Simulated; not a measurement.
# C2H7N (dimethylamine): BLYP/cc-pVDZ

Aim: the electronic atomisation energy of C2H7N (dimethylamine) at BLYP/cc-pVDZ, from 4 runs. 

The results are computed with an electronic-structure code.

53 further runs of the same task are left out: 53 set aside as unsound or not needed.

**1. The molecule**

The species is C2H7N (10 atoms), meant as a singlet with charge 0. SMILES: `CNC`. The coordinates come from a PBE0-D4/def2-TZVP relaxation.

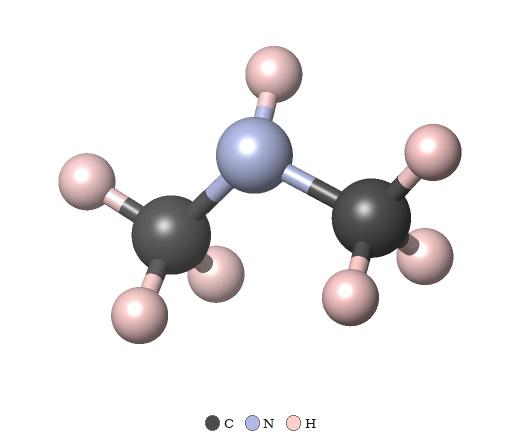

Viewed from a chosen angle; carbon dark grey, nitrogen light blue, hydrogen pink.

**2. A single-point energy at BLYP/cc-pVDZ**

Contents of input.yaml:

```yaml
crystal:
  periodic: [false, false, false]
  atoms:
    - {symbol: C, position_ang: [-0.856700, 0.407300, -0.748800]}
    - {symbol: "N", position_ang: [-0.459900, -0.174400, 0.512500]}
    - {symbol: C, position_ang: [0.945800, -0.503900, 0.558500]}
    - {symbol: H, position_ang: [-1.910600, 0.690500, -0.714000]}
    - {symbol: H, position_ang: [-0.740700, -0.334800, -1.544500]}
    - {symbol: H, position_ang: [-0.268400, 1.295100, -1.038900]}
    - {symbol: H, position_ang: [-0.689100, 0.456900, 1.268600]}
    - {symbol: H, position_ang: [1.158300, -1.294800, -0.167100]}
    - {symbol: H, position_ang: [1.207400, -0.885700, 1.547500]}
    - {symbol: H, position_ang: [1.613700, 0.343700, 0.326200]}
basis:
  gaussian:
    orbitals: cc-pVDZ
hamiltonian:
  xc: {name: BLYP}
accuracy: high
output: {orbitals: {seedname: orbitals}}
```

The run is started by

```console
$ dft run input.yaml --threads 1 --pin off --max-ram 3480MiB --events-out events.jsonl --progress --plain --runs-dir runs
```

The program printed:

```text
Warning: RAYON_NUM_THREADS=1 ignored (pool sized by the plan → 1); use --threads N
Functional definition: BLYP
  name "BLYP"
  parameter beta = 0.0042
  parameter a = 0.04918
  parameter b = 0.132
  parameter c = 0.2533
  parameter d = 0.349
  exchange = b88_x(beta = beta)
  correlation = lyp_c(a = a, b = b, c = c, d = d)
1911 factors; integrals over basis functions are off by at most 3.4e-9 eV
mean field evaluation 1: about -3665.4719 eV, gradient 6.4e1 eV
mean field evaluation 2: about -3645.5460 eV, gradient 1.1e2 eV
mean field evaluation 4: about -3675.5685 eV, gradient 7.8e0 eV
mean field evaluation 8: about -3675.6818 eV, gradient 3.8e-2 eV
mean field evaluation 16: about -3675.6818 eV, gradient 1.9e-6 eV
mean field -3675.68176333 eV, -135.0788133359 hartree, gradient 3.2e-8 eV, S^2 0.000000; 0 other end points of the search recorded, 0 dependent functions left out
reference -3675.68181749 eV, -135.0788153263 hartree; 13, 13 occupied and 64, 64 virtual orbitals, 1911 factors
Total energy: -3675.68181749 eV, -135.0788153263 hartree
```

It took 4.5 s on 1 thread of Arm Neoverse V1, shared host; peak memory 0.2 GiB.

**3. The C atom**

Contents of molecule.yaml:

```yaml
crystal:
  periodic: [false, false, false]
  atoms:
    - symbol: C
      position_ang: [0.000000, 0.000000, 0.000000]
basis:
  gaussian: {orbitals: cc-pVDZ}
accuracy: high
hamiltonian: {xc: {name: BLYP}}
magnetization: {spin_polarized: true, initial_magnetization: 2}
```

Run the same way, it converges to -37.83784 Eh (log not shown).

**4. The H atom, same level**

Contents of in.yaml:

```yaml
basis:
  gaussian:
    orbitals: cc-pVDZ
crystal:
  periodic: [false, false, false]
  atoms:
    - {symbol: H, position_ang: [0.000000, 0.000000, 0.000000]}
accuracy: high
magnetization:
  spin_polarized: true
  initial_magnetization: 1
hamiltonian:
  xc: {name: BLYP}
```

The run is started by

```console
$ dft run in.yaml --threads 1 --pin off --max-ram 3480MiB --events-out events.jsonl --progress --plain --runs-dir runs
```

The program printed:

```text
Warning: RAYON_NUM_THREADS=1 ignored (pool sized by the plan → 1); use --threads N
Functional definition: BLYP
  name "BLYP"
  parameter beta = 0.0042
  parameter a = 0.04918
  parameter b = 0.132
  parameter c = 0.2533
  parameter d = 0.349
  exchange = b88_x(beta = beta)
  correlation = lyp_c(a = a, b = b, c = c, d = d)
15 factors; integrals over basis functions are off by at most 4.6e-8 eV
mean field evaluation 1: about -13.5051 eV, gradient 4.7e-1 eV
mean field evaluation 2: about -13.5079 eV, gradient 5.7e-2 eV
mean field evaluation 4: about -13.5078 eV, gradient 4.7e-5 eV
mean field evaluation 8: about -13.5078 eV, gradient 8.0e-9 eV
mean field -13.50779466 eV, -0.4964022977 hartree, gradient 8.0e-9 eV, S^2 0.750000; 0 other end points of the search recorded, 0 dependent functions left out
reference -13.50782071 eV, -0.4964032550 hartree; 1, 0 occupied and 4, 5 virtual orbitals, 15 factors
Total energy: -13.50782071 eV, -0.4964032550 hartree
```

It took 0.12 s on 1 thread of Arm Neoverse V1, shared host.

**5. The N atom**

Contents of molecule.yaml:

```yaml
crystal:
  periodic: [false, false, false]
  atoms:
    - {symbol: "N", position_ang: [0.000000, 0.000000, 0.000000]}
basis:
  gaussian:
    orbitals: cc-pVDZ
accuracy: high
total_charge: 0
magnetization:
  spin_polarized: true
  initial_magnetization: 3
hamiltonian:
  xc: {name: BLYP}
```

Run the same way, it converges to -54.57257 Eh (log not shown).

**6. What came out**

At BLYP/cc-pVDZ:

```
                     quantity          value
       molecule: total energy  -135.07882 Eh
        molecule: HOMO energy       -4.48 eV
        molecule: LUMO energy        1.07 eV
      molecule: HOMO–LUMO gap        5.55 eV
         C atom: total energy   -37.83784 Eh
                 C atom: ⟨S²⟩          2.002
         H atom: total energy    -0.49640 Eh
                 H atom: ⟨S²⟩          0.750
         N atom: total energy   -54.57257 Eh
                 N atom: ⟨S²⟩          3.752
electronic atomisation energy      36.892 eV
```

Taking the molecule apart into free atoms costs 36.89 eV (851 kcal/mol), before zero-point energy and without spin-orbit coupling.
